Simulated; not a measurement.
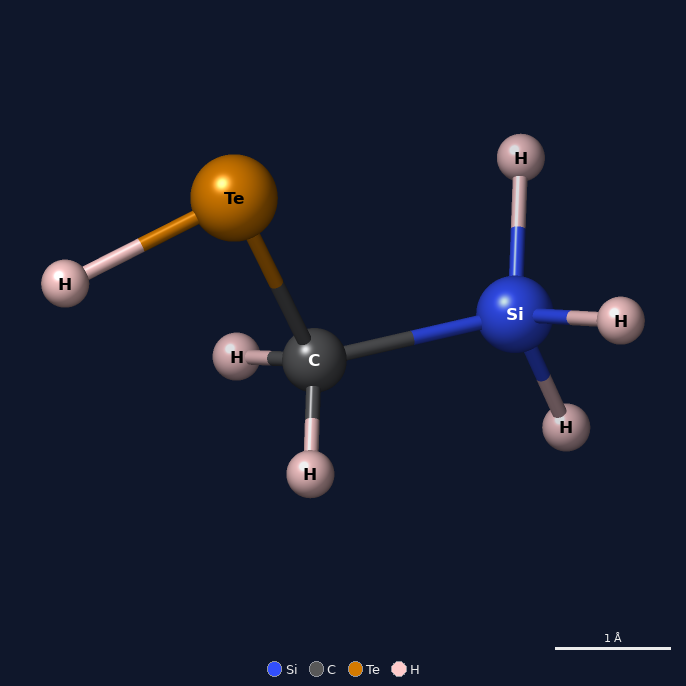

Starting geometry of the run.

Input:

```yaml
crystal:
  periodic: [false, false, false]
  atoms:
    - {symbol: Si, position_ang: [-0.552314, 0.801511, -0.901430]}
    - {symbol: C, position_ang: [0.492230, -0.409714, 0.073431]}
    - {symbol: Te, position_ang: [-0.278626, -0.671828, 2.061567]}
    - {symbol: H, position_ang: [-1.953246, 0.312608, -0.987968]}
    - {symbol: H, position_ang: [-0.003025, 0.946234, -2.275993]}
    - {symbol: H, position_ang: [-0.549154, 2.129584, -0.234563]}
    - {symbol: H, position_ang: [1.515314, -0.041773, 0.156255]}
    - {symbol: H, position_ang: [0.497720, -1.383714, -0.416545]}
    - {symbol: H, position_ang: [0.919499, -1.729207, 2.508046]}
basis:
  gaussian: {orbitals: def2-SVP}
hamiltonian: {xc: {name: revPBE}, dispersion: d3bj}
md: {timestep: 1 fs, n_steps: 50, ensemble: nve, temperature: 700, initial_velocities: maxwell_boltzmann, seed: 332}
```

It was started with:

```sh
dft run in.yaml --threads 2 --pin off --events-out ev --progress --plain --max-ram 4352MiB
```

Output (its end):

```
mean field -16300.72680983 eV, -599.0406612317 hartree, gradient 7.3e-6 eV, S^2 0.000000; 1 other end points of the search recorded, 0 dependent functions left out
the calculation of the forces begins
reference -16300.72685386 eV, -599.0406628499 hartree; 25, 25 occupied and 63, 63 virtual orbitals, 1022 factors
md step    50: t =    50.00 fs  T =   418.7 K  F+E_penalty+E_count = -16301.22069234 eV  E_kin = 0.378808 eV  conserved = -16300.84188409 eV  (26 SCF iters, 3 dispersion substeps)
Total energy: -16301.22073637 eV, -599.0588126974 hartree
Atom 0 at    -0.583178     0.815091    -0.975662 Å, force     1.364272    -0.342504    -0.764837 eV/Å
Atom 1 at     0.502940    -0.374236     0.024384 Å, force     1.310752    -1.110075    -0.480449 eV/Å
Atom 2 at    -0.263030    -0.671539     2.088353 Å, force    -0.038129     0.430460     0.015374 eV/Å
Atom 3 at    -1.584540    -0.102699    -1.586859 Å, force    -0.441284     0.216814    -0.127960 eV/Å
Atom 4 at     0.285393     1.506050    -2.084751 Å, force    -0.591538    -0.363382     0.567230 eV/Å
Atom 5 at    -1.057466     1.790705    -0.018591 Å, force    -0.677301     0.893567     0.395725 eV/Å
Atom 6 at     1.622666    -0.109439     0.102472 Å, force    -1.298434    -0.250456    -0.054245 eV/Å
Atom 7 at     0.425948    -1.358897    -0.555220 Å, force     0.253723     0.694655     0.768207 eV/Å
Atom 8 at    -0.506894    -2.329631     2.154056 Å, force     0.117940    -0.169079    -0.319045 eV/Å
Dipole moment:     0.059479    -0.069641    -0.134326 e Å
```

Self-consistency was reached.

Timing: the run behind this (9 atoms in its input) took 70 s of wall time on 2 threads of Arm Neoverse V1. The host was shared, and the program was a development build.
